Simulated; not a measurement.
# P: electron bands

A single layer of P with a hexagonal cell, 1.2 Å from its lowest to its highest nuclei; a = 3.214 Å in the plane. The bands below were taken from an LDA calculation by the program (a plane-wave cutoff of 420 eV and 12 × 12 × 1 k-points). Dots are the computed points. Zero is the top of the valence band.

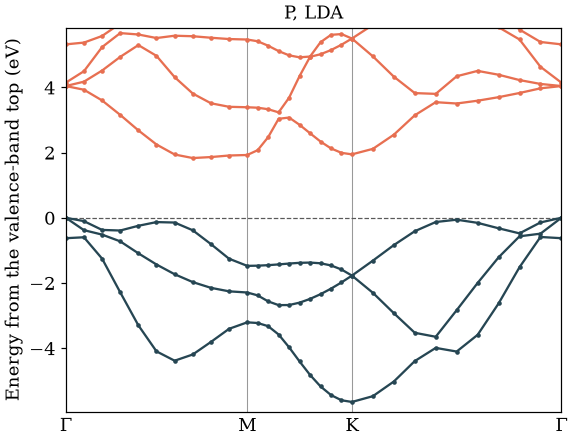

On the lines shown, the highest filled state is at Γ, the lowest empty one between M and Γ (about 30 % of the way from M). That makes an indirect gap of 1.83 eV. Vertical transitions start at 2.09 eV, between M and Γ (about 40 % of the way from M). The top valence bands (3 of them) reach down to −5.7 eV. LDA as a rule gives too small a gap, so the measured one is probably larger.

| point | highest filled (eV) | lowest empty (eV) | difference (eV) |
| --- | --- | --- | --- |
| Γ | 0.00 | 4.04 | 4.04 |
| M | −1.48 | 1.93 | 3.40 |
| K | −1.77 | 1.94 | 3.72 |

Cost of the run (SCF and bands, LDA, P, 2 atoms, k-mesh 12×12×1, cutoff 420 eV): 14 s of wall time on 12 threads of Arm Neoverse N1, shared host.
